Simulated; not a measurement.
# Alloy of GaN and ScN (19 of 48 Ga sites exchanged), 96 atoms with displaced atoms, part 3 of 3

PAW.

## 4. Single point with r²SCAN

in.yaml

```yaml
crystal:
  lattice:
    - [10.158850, 0.000000, 0.000000]
    - [0.000000, 11.730429, 0.000000]
    - [0.000000, 0.000000, 9.785323]
  atoms:
    - { symbol: Ga, position: [0.181152, 0.071224, 0.210415] }
    - { symbol: Ga, position: [0.160466, 0.072408, 0.739525] }
    - { symbol: Ga, position: [0.500843, 0.096311, 0.230402] }
    - { symbol: Ga, position: [0.350130, 0.317863, 0.246519] }
    - { symbol: Ga, position: [0.327193, 0.327641, 0.736829] }
    - { symbol: Ga, position: [0.164804, 0.589944, 0.242196] }
    - { symbol: Ga, position: [0.020042, 0.820690, 0.244659] }
    - { symbol: Ga, position: [0.998590, 0.849003, 0.728022] }
    - { symbol: Ga, position: [0.853348, 0.076423, 0.724297] }
    - { symbol: Ga, position: [0.640763, 0.327470, 0.232384] }
    - { symbol: Ga, position: [0.505863, 0.583224, 0.755244] }
    - { symbol: Ga, position: [0.336298, 0.834280, 0.226603] }
    - { symbol: Ga, position: [0.338469, 0.823607, 0.726120] }
    - { symbol: Ga, position: [0.841396, 0.587410, 0.234656] }
    - { symbol: Ga, position: [0.677192, 0.833932, 0.222531] }
    - { symbol: Ga, position: [0.651355, 0.824068, 0.735275] }
    - { symbol: Ga, position: [0.002256, 0.167122, 0.484046] }
    - { symbol: Ga, position: [0.007538, 0.192175, 0.001343] }
    - { symbol: Ga, position: [0.334919, 0.171555, 0.498532] }
    - { symbol: Ga, position: [0.180533, 0.424610, 0.479235] }
    - { symbol: Ga, position: [0.674724, 0.168150, 0.981690] }
    - { symbol: Ga, position: [0.330851, 0.677440, 0.467297] }
    - { symbol: Ga, position: [0.161211, 0.909029, 0.467319] }
    - { symbol: Ga, position: [0.851404, 0.401081, 0.488013] }
    - { symbol: Ga, position: [0.661182, 0.662840, 0.481529] }
    - { symbol: Ga, position: [0.652970, 0.670013, 0.993885] }
    - { symbol: Ga, position: [0.508833, 0.914967, 0.488857] }
    - { symbol: Ga, position: [0.494483, 0.922335, 0.994148] }
    - { symbol: Ga, position: [0.838336, 0.914269, 0.002360] }
    - { symbol: Sc, position: [0.001516, 0.349719, 0.242547] }
    - { symbol: Sc, position: [0.996543, 0.324260, 0.741809] }
    - { symbol: Sc, position: [0.509038, 0.067644, 0.730678] }
    - { symbol: Sc, position: [0.149896, 0.586118, 0.727104] }
    - { symbol: Sc, position: [0.825478, 0.098678, 0.225098] }
    - { symbol: Sc, position: [0.667385, 0.328445, 0.728914] }
    - { symbol: Sc, position: [0.516404, 0.584936, 0.245004] }
    - { symbol: Sc, position: [0.829260, 0.575221, 0.730795] }
    - { symbol: Sc, position: [0.332746, 0.169421, 0.979751] }
    - { symbol: Sc, position: [0.168659, 0.416915, 0.000888] }
    - { symbol: Sc, position: [0.995829, 0.672975, 0.483454] }
    - { symbol: Sc, position: [0.991805, 0.672334, 0.001411] }
    - { symbol: Sc, position: [0.660971, 0.159531, 0.482166] }
    - { symbol: Sc, position: [0.510149, 0.413788, 0.485473] }
    - { symbol: Sc, position: [0.510338, 0.422672, 0.003651] }
    - { symbol: Sc, position: [0.332622, 0.647930, 0.994401] }
    - { symbol: Sc, position: [0.164007, 0.899044, 0.977200] }
    - { symbol: Sc, position: [0.846585, 0.421343, 0.989575] }
    - { symbol: Sc, position: [0.833792, 0.905421, 0.498717] }
    - { symbol: N, position: [0.001784, 0.173967, 0.186379] }
    - { symbol: N, position: [0.015976, 0.153934, 0.707427] }
    - { symbol: N, position: [0.338555, 0.182675, 0.197412] }
    - { symbol: N, position: [0.331297, 0.166619, 0.717765] }
    - { symbol: N, position: [0.186568, 0.424278, 0.192937] }
    - { symbol: N, position: [0.172368, 0.423013, 0.715539] }
    - { symbol: N, position: [0.004212, 0.678683, 0.201542] }
    - { symbol: N, position: [0.987882, 0.654665, 0.693892] }
    - { symbol: N, position: [0.683671, 0.189461, 0.206583] }
    - { symbol: N, position: [0.663206, 0.176701, 0.705918] }
    - { symbol: N, position: [0.499053, 0.401873, 0.204040] }
    - { symbol: N, position: [0.528143, 0.404157, 0.687429] }
    - { symbol: N, position: [0.318144, 0.666824, 0.194881] }
    - { symbol: N, position: [0.334359, 0.666161, 0.686905] }
    - { symbol: N, position: [0.168180, 0.891807, 0.232940] }
    - { symbol: N, position: [0.156597, 0.925959, 0.719779] }
    - { symbol: N, position: [0.836806, 0.406840, 0.196656] }
    - { symbol: N, position: [0.821818, 0.417127, 0.691802] }
    - { symbol: N, position: [0.662338, 0.678276, 0.213179] }
    - { symbol: N, position: [0.671828, 0.662977, 0.693408] }
    - { symbol: N, position: [0.507692, 0.901221, 0.214587] }
    - { symbol: N, position: [0.506298, 0.916333, 0.708637] }
    - { symbol: N, position: [0.860740, 0.912227, 0.205555] }
    - { symbol: N, position: [0.837590, 0.907951, 0.716574] }
    - { symbol: N, position: [0.159891, 0.088952, 0.462136] }
    - { symbol: N, position: [0.172459, 0.081453, 0.963117] }
    - { symbol: N, position: [0.992133, 0.325381, 0.458450] }
    - { symbol: N, position: [0.992195, 0.332159, 0.949167] }
    - { symbol: N, position: [0.477015, 0.097796, 0.466448] }
    - { symbol: N, position: [0.491688, 0.072169, 0.961118] }
    - { symbol: N, position: [0.336078, 0.325348, 0.453233] }
    - { symbol: N, position: [0.335572, 0.345987, 0.953618] }
    - { symbol: N, position: [0.169305, 0.595768, 0.467400] }
    - { symbol: N, position: [0.159207, 0.570794, 0.939882] }
    - { symbol: N, position: [0.007499, 0.848932, 0.441925] }
    - { symbol: N, position: [0.003410, 0.825080, 0.970982] }
    - { symbol: N, position: [0.831029, 0.077321, 0.453353] }
    - { symbol: N, position: [0.859294, 0.075745, 0.957903] }
    - { symbol: N, position: [0.673610, 0.336273, 0.456563] }
    - { symbol: N, position: [0.659335, 0.345358, 0.945731] }
    - { symbol: N, position: [0.489982, 0.588290, 0.449511] }
    - { symbol: N, position: [0.498270, 0.566024, 0.944175] }
    - { symbol: N, position: [0.338394, 0.828876, 0.448527] }
    - { symbol: N, position: [0.345754, 0.829231, 0.953921] }
    - { symbol: N, position: [0.838736, 0.582367, 0.447200] }
    - { symbol: N, position: [0.851495, 0.575898, 0.958614] }
    - { symbol: N, position: [0.655219, 0.834763, 0.464590] }
    - { symbol: N, position: [0.669118, 0.824266, 0.945981] }
  symmetry: { detect: false }
kpoints:
  mp_grid: { grid: [1, 1, 1], shift: [0.25, 0.25, 0.25] }
hamiltonian:
  xc: r2scan
scf:
  occupations: { method: fermi_dirac, width: 0.01 }
output:
  forces: true
  eigenvalues: true
  populations: true
  eigenstates: { kpoints: [[0.25, 0.25, 0.25]], e_range: [-6.0, 6.0], localisation: true }
```

The program printed:

```text
Pseudopotentials: kind: paw
Functional definition: r2SCAN
  parameter k0 = 0.174
  parameter k1 = 0.065
  parameter a1 = 4.9479
  exchange = r2scan_x(k0 = k0, k1 = k1, a1 = a1)
  correlation = r2scan_c
Crystal: 96 atoms, lattice volume = 1166.094 Å³
Basis set: ecut = 500 eV, 29681 PW (Γ), exchange–correlation on 300×360×288 points (64 copies of the dense FFT grid, shifted against one another)
Bands: 509, of which v1, the nominal top of the filled ones, is band 413 counted from 1 (412 counted from 0)
Symmetry: 1 space group operations
k-points: 1
Non-local potential: Ga, projectors of the file, l = 0: 2, l = 1: 2, l = 2: 3, l = 3: 1
Non-local potential: Sc, projectors of the file, l = 0: 3, l = 1: 2, l = 2: 3, l = 3: 1
Non-local potential: N, projectors of the file, l = 0: 2, l = 1: 2, l = 2: 1
PAW form: soft (Blöchl's): semilocal exchange-correlation on the pseudo side does not see the compensation charge
PAW frozen core: Ga, regenerated for the run's functional (the file was generated under x = pbe(κ = 0.804, μ = 0.2195149727645171), c = pbe(β = 0.06672455060314922))
PAW frozen core: Sc, regenerated for the run's functional (the file was generated under x = pbe(κ = 0.804, μ = 0.2195149727645171), c = pbe(β = 0.06672455060314922))
PAW frozen core: N, regenerated for the run's functional (the file was generated under x = pbe(κ = 0.804, μ = 0.2195149727645171), c = pbe(β = 0.06672455060314922))
PAW one-centre angular grid: Ga, 590 points (default); XC on 160 Gauss nodes
PAW one-centre angular grid: Sc, 590 points (default); XC on 160 Gauss nodes
PAW one-centre angular grid: N, 302 points (default); XC on 160 Gauss nodes
Initial density: superposition of atomic densities (neutral atoms: chi_scale 0, normalization atom), corrected by the library's trained network
Initial wavefunctions: pseudopotential atomic-orbital guess
Functional: x = r2scan, c = r2scan; τ floored in thin density (d = 2e-4 eV/Å³)
SCF iter   1: F=—  HF=-169125.731193 eV  |F-HF|=—  |Δ(HF+E_count)|=         —  Δρ=1.47e-2  dr2=2.39e0  dr2_τ=6.01e0  ethr=1.77e-3  ⟨swp⟩=7.0  Hψ=1905  notcnv=0  defer=77
preconditioner: auto → Resta (q_TF=auto, 2.576 Å⁻¹)  ε∞=4.2  [insulator: Δε(μ)=2.357 eV  Ē_g=17.176 eV  σ=0.010 eV  W_gap=1.00  n_scr=344 (ndim 8)  ℏωp=30.5 eV  f_vac=0.008  D(μ)=0.00/eV (n_scr^D=0)  ε∞_Penn≈4.2]
SCF iter   2: F=—  HF=-169127.434662 eV  |F-HF|=—  |Δ(HF+E_count)|=    1.70e0  Δρ=6.04e-3  dr2=2.40e-1  dr2_τ=4.04e-2  ethr=2.90e-4  ⟨swp⟩=2.0  Hψ=986  notcnv=0  defer=90
SCF iter   3: F=—  HF=-169127.431861 eV  |F-HF|=—  |Δ(HF+E_count)|=   2.80e-3  Δρ=3.18e-3  dr2=5.71e-2  dr2_τ=4.04e-3  ethr=2.91e-5  ⟨swp⟩=4.0  Hψ=625  notcnv=0  defer=90
SCF iter   4: F=—  HF=-169127.435383 eV  |F-HF|=—  |Δ(HF+E_count)|=   3.52e-3  Δρ=6.82e-4  dr2=5.75e-3  dr2_τ=1.07e-3  ethr=6.91e-6  ⟨swp⟩=2.0  Hψ=725  notcnv=0  defer=90
SCF iter   5: F=—  HF=-169127.430690 eV  |F-HF|=—  |Δ(HF+E_count)|=   4.69e-3  Δρ=2.23e-4  dr2=4.14e-4  dr2_τ=6.02e-5  ethr=6.96e-7  ⟨swp⟩=2.0  Hψ=762  notcnv=0  defer=90
SCF iter   6: F=—  HF=-169127.430926 eV  |F-HF|=—  |Δ(HF+E_count)|=   2.36e-4  Δρ=9.95e-5  dr2=1.29e-4  dr2_τ=1.58e-5  ethr=5.01e-8  ⟨swp⟩=2.0  Hψ=756  notcnv=0  defer=90
SCF iter   7: F=—  HF=-169127.433907 eV  |F-HF|=—  |Δ(HF+E_count)|=   2.98e-3  Δρ=3.09e-5  dr2=1.22e-5  dr2_τ=2.00e-6  ethr=1.56e-8  ⟨swp⟩=2.0  Hψ=822  notcnv=0  defer=90
SCF iter   8: F=—  HF=-169127.433907 eV  |F-HF|=—  |Δ(HF+E_count)|=   2.77e-7  Δρ=9.83e-6  dr2=1.06e-6  dr2_τ=1.14e-7  ethr=1.48e-9  ⟨swp⟩=2.0  Hψ=756  notcnv=0  defer=90
SCF iter   9: F=—  HF=-169127.433907 eV  |F-HF|=—  |Δ(HF+E_count)|=   5.67e-7  Δρ=4.79e-6  dr2=3.05e-7  dr2_τ=3.99e-8  ethr=1.29e-10  ⟨swp⟩=2.0  Hψ=755  notcnv=0  defer=90
SCF iter  10: F=-169127.433907 eV  HF=-169127.433907 eV  |F-HF|=5.92e-8  |Δ(HF+E_count)|=   5.18e-9  Δρ=2.56e-6  dr2=7.27e-8  dr2_τ=1.11e-8  ethr=1.21e-11  ⟨swp⟩=13.0  Hψ=2491  notcnv=0
SCF 1 converged in 10 iterations: F = -169127.433907 eV  dr2 = 7.27e-8
NSCF: frozen V_eff on 1 k-points
SCF converged after 10 iterations
Free energy (F): -169127.433907 eV
Harris-Foulkes:  -169127.433907 eV  (|F-HF|=5.92e-8)
Internal energy: -169127.433907 eV  (E = F + TS)
E sigma→0 (E₀):  -169127.433907 eV
Fermi energy:    10.810794 eV
--- Per-component energies (eV) ---
  E_band       = -3248.336099
  E_kinetic    = 14770.851361
  E_local      = -77435.022869  (includes V_loc(G=0)·N_el)
  E_nonlocal   = 16228.623335
  E_hartree    = 33521.470393
  E_xc         = -6623.736246
  E_vxc        = -8546.844841  (∫ρ·V_xc dr)
  E_paw        = -82757.006739  (= ΣΔE_a)
  E_vpaw       = -15812.389466  (= ΣTr[D̂ρ^β])
  E_aug_tail   = -0.000246  (compensation charges beyond the density's cutoff)
  E_vtau       = 503.545455  (kinetic-family band-sum trace: ∫τ·v_τ [+ j·A + Jᵃ·Aᵃ] dr)
  E_ewald      = -66807.723424
  E_core_change = -24.889472  (= ΣΔE_core)
  E_smearing   = -0.000000  (= −TS)
  E_closure    = 0.000000  (closes the sum)
  Σ components = -169127.433907   (vs F -169127.433907, Δ=0.00e0)
--- Forces (eV/Å), atoms counted from 1 ---
  atom   1  Ga    -1.84345329     1.19509974     1.17898516
  atom   2  Ga     2.77464567     3.43966295     1.11887819
  atom   3  Ga    -0.21745645    -1.11056032     0.58125643
  atom   4  Ga    -2.13841644     6.39942284     2.09456493
  atom   5  Ga     0.76653587     1.41555258     1.58565686
  atom   6  Ga     0.09039694    -1.17471857     0.37038341
  atom   7  Ga    -4.23414704     3.15580400     0.58643738
  atom   8  Ga     0.99198657    -2.98619735     1.58224840
  atom   9  Ga    -1.62093071     0.32782585     1.76938002
  atom  10  Ga     4.68011593     3.16461077     2.39712949
  atom  11  Ga    -0.50297970    -0.41849174    -3.20203372
  atom  12  Ga     0.90695398    -1.52354857     1.17781729
  atom  13  Ga    -0.26206714     0.54033515     1.44163147
  atom  14  Ga    -0.78910858    -0.91742640     0.94532556
  atom  15  Ga     1.29435726     1.67084056     1.74326999
  atom  16  Ga     2.35053086    -0.87497388     1.14952216
  atom  17  Ga    -0.28678251    -1.56482930     0.61376890
  atom  18  Ga     0.42204661    -5.77649964    -0.52806786
  atom  19  Ga    -5.37615864     0.15880304     1.87938968
  atom  20  Ga    -0.10819134    -0.68730179     1.75350958
  atom  21  Ga     0.18300177     0.47279586    -1.00627941
  atom  22  Ga     1.08180357    -2.21919482     2.45155494
  atom  23  Ga     4.04996460     3.34568822     0.55453671
  atom  24  Ga    -5.62247295     3.21293194     1.48453057
  atom  25  Ga    -0.05374304     0.34575797     1.48669643
  atom  26  Ga     1.32741081    -0.98625538     0.05818722
  atom  27  Ga    -3.39179645     0.78232840    -0.00069542
  atom  28  Ga     0.85188911    -3.09866209     0.65274802
  atom  29  Ga     0.68826587    -0.35673673    -0.35740881
  atom  30  Sc     2.73650852    -2.95425394     0.93206826
  atom  31  Sc     0.69063142     1.19947138    -1.56077460
  atom  32  Sc    -1.37056839     6.47544598     1.50443550
  atom  33  Sc     4.38377164    -0.20705005     1.00776929
  atom  34  Sc     6.14860477    -4.91021557     0.73968214
  atom  35  Sc     4.25518709     0.63555050     3.36424960
  atom  36  Sc    -4.31727244    -1.52334194     0.50209822
  atom  37  Sc    -0.41820088     0.63670558     1.71480671
  atom  38  Sc     0.49015478     1.96156076    -1.13107439
  atom  39  Sc    -0.20408917    -0.81183554    -3.60041244
  atom  40  Sc     0.35839283     0.72769166     0.52255462
  atom  41  Sc     3.03102082    -3.35718469    -2.08187972
  atom  42  Sc     1.08045351     2.00474343     1.14606282
  atom  43  Sc    -1.58393917     1.26601637     0.46260681
  atom  44  Sc    -2.70892853    -5.73853815    -0.71824215
  atom  45  Sc    -1.80047817     1.94629831    -2.02031261
  atom  46  Sc     2.32393357     3.25420661    -0.17113928
  atom  47  Sc    -4.92432463    -2.04169138     0.62627834
  atom  48  Sc    -0.82692395     1.89487701    -1.03280453
  atom  49  N      1.78331590    -0.09475020     2.43203812
  atom  50  N     -2.71470256     0.83226450    -1.49404976
  atom  51  N     -0.06883801    -7.62730044    -1.39053151
  atom  52  N     -0.85540574    -0.77256902    -0.61105869
  atom  53  N     -0.08672018     0.71351346     4.65717656
  atom  54  N      0.10468494    -3.40453666    -2.29213619
  atom  55  N     -0.44009351    -5.17098263     2.33085946
  atom  56  N     -0.62882895     5.12677543    -1.14007203
  atom  57  N     -5.45280452    -3.08869966    -1.45756085
  atom  58  N      2.16311436    -7.97815686    -1.53470435
  atom  59  N     -1.90689239     3.18154843     1.81866794
  atom  60  N     -9.33337135     5.67226699    -0.16267036
  atom  61  N      1.85360486     0.52297818     1.56897668
  atom  62  N      1.40283961     0.28979246     0.71876509
  atom  63  N      3.51834024     4.80245564    -2.39586991
  atom  64  N      1.95378241    -4.94537490    -0.78863381
  atom  65  N     -3.30045980     2.98683385     0.89687747
  atom  66  N      4.00638153    -1.39903208    -0.90922363
  atom  67  N      3.63195197    -0.46742299    -2.05143096
  atom  68  N     -3.54617201     1.55055721    -0.45658935
  atom  69  N     -0.28447029     2.83975747    -1.52284114
  atom  70  N     -1.44016582    -5.58819730    -1.98380327
  atom  71  N     -2.94039608    -0.61517304    -0.42128726
  atom  72  N     -2.16252862     1.25059628    -1.00996768
  atom  73  N      1.95793343    -1.39967705    -1.58459853
  atom  74  N     -2.41423562    -0.55612083     0.73761403
  atom  75  N      4.74681715    -0.37583996    -0.85170170
  atom  76  N      2.64119277     0.46096477    -1.26364734
  atom  77  N      3.76105622    -4.50142961    -2.01826750
  atom  78  N      3.43097342     1.49853479    -0.22978280
  atom  79  N     -1.52980102     1.12980876    -0.93687201
  atom  80  N      1.13495690    -1.45091439    -1.57718924
  atom  81  N      0.64644558    -2.41793622    -1.99066359
  atom  82  N     -0.14060822     3.52229330     0.40036328
  atom  83  N     -1.67794026    -2.81033176     0.89021233
  atom  84  N     -3.28491093     3.60049325    -2.38580244
  atom  85  N      1.47506314     0.60840930    -0.18366484
  atom  86  N     -2.51058094     1.18833198    -0.53864389
  atom  87  N      2.07220066    -1.17745045    -1.49065779
  atom  88  N      3.43513087    -4.11989821     0.17087842
  atom  89  N      1.18959353     0.53956194    -0.92041554
  atom  90  N      2.33311836     7.23229521    -0.34799640
  atom  91  N     -0.24116149     3.37638878    -0.15596044
  atom  92  N      0.59229254    -0.69052319    -0.60309356
  atom  93  N     -2.51012930    -1.21977122    -1.33184451
  atom  94  N     -5.02867133     3.16973792    -1.33932506
  atom  95  N      1.66821044    -2.03009369    -1.22724133
  atom  96  N     -0.35915813     1.41551984     0.20833542
  max |Σ_I F_I| component: 1.38e-4 eV/Å
--- Band table (eV) ---
  k-point 0: bands = [... 401 lower levels ..., "9.0248", "9.0569", "9.0880", "9.1197", "9.1694", "9.2077", "9.2758", "9.3296", "9.4437", "9.4775", "9.5328", "9.6479", "11.9737", "12.4595", "12.6482", "12.7955", "12.8329", "12.9194", "13.0098", "13.0661", "13.0820", "13.1684", "13.2139", "13.2909", ... 84 higher levels ...]
--- Löwdin populations: 96 sites ---
  site symbol       q [e]
     0     Ga     12.2715
     1     Ga     12.1926
[... 94 atoms left out ...]
  spilling = 0.002814 (of n_electrons = 826.000000)
```

Run time: 25 s. Hardware: 1 × data-centre GPU with 4 threads, shared host; peak host memory 3.2 GiB.

At the single k point (¼, ¼, ¼) the filled levels end at 9.648 eV and the empty ones begin at 11.974 eV, a spacing of 2.33 eV.

Frontier states and how far they spread:

| level (eV) | spin | filling | atoms sharing it | main element | its share | largest atom |
| --- | --- | --- | --- | --- | --- | --- |
| -0.44 | both | 2.00 | 33.7 | N | 0.81 | – |
| -0.37 | both | 2.00 | 22.6 | N | 0.80 | N60 (0.12) |
| -0.32 | both | 2.00 | 25.8 | N | 0.81 | N60 (0.13) |
| -0.20 | both | 2.00 | 31.9 | N | 0.84 | – |
| -0.17 | both | 2.00 | 24.4 | N | 0.84 | N62 (0.13) |
| -0.12 | both | 2.00 | 25.7 | N | 0.83 | N80 (0.11) |
| 0.00 | both | 2.00 | 13.5 | N | 0.86 | N73 (0.22) |
| 2.33 | both | 0.00 | 26.7 | N | 0.54 | Ga3 (0.13) |

Forces on the displaced atoms, rms: Ga 3.67, Sc 4.37, N 4.55 eV/Å; the largest is 10.92 eV/Å.

Against PBEsol, the force components have a slope of 1.052 and differ by 0.145 eV/Å rms.

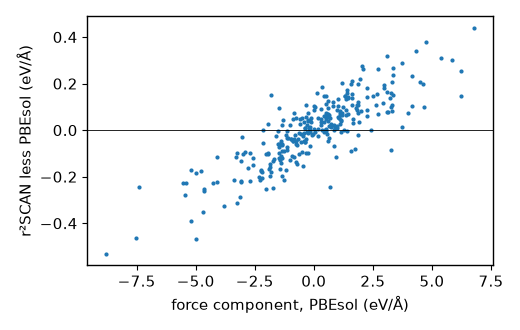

Change of each force component from PBEsol to r²SCAN.

## 5. What came out

This closing draws on all 3 parts.

```
 level           time  top filled to lowest empty (eV)  pressure (GPa)  force change (eV/Å rms)
PBEsol     24 s (GPU)                             1.96           10.08                        0
 HSE06  2.4 min (GPU)                             3.05               -                    0.180
r²SCAN     25 s (GPU)                             2.33               -                    0.145
```

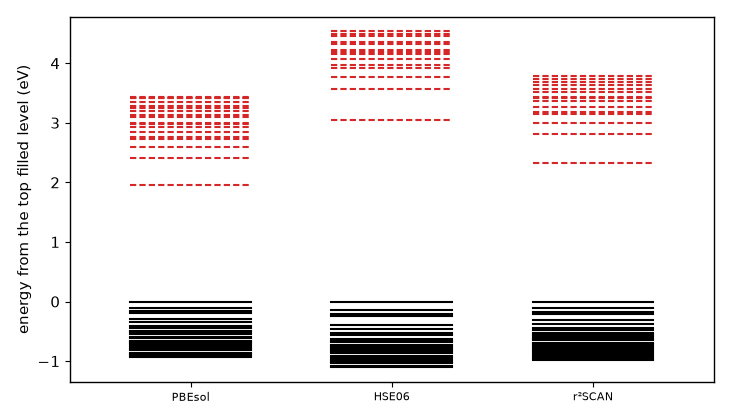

Levels near the gap by PBEsol, HSE06, r²SCAN: filled black, empty red and dashed.

**What this shows.** At the same k points, PBEsol gives a spacing 1.08 eV smaller and r²SCAN gives a spacing 0.72 eV smaller than the 3.05 eV of HSE06. The HSE06 single point took about 6.2 times as long as the PBEsol one on the same kind of device. HSE06 forces are 7 % stiffer than those of PBEsol by the slope, and differ by 0.18 eV/Å rms. With one k point the spacing samples only the states that fold onto it, so it can exceed the gap over the zone.
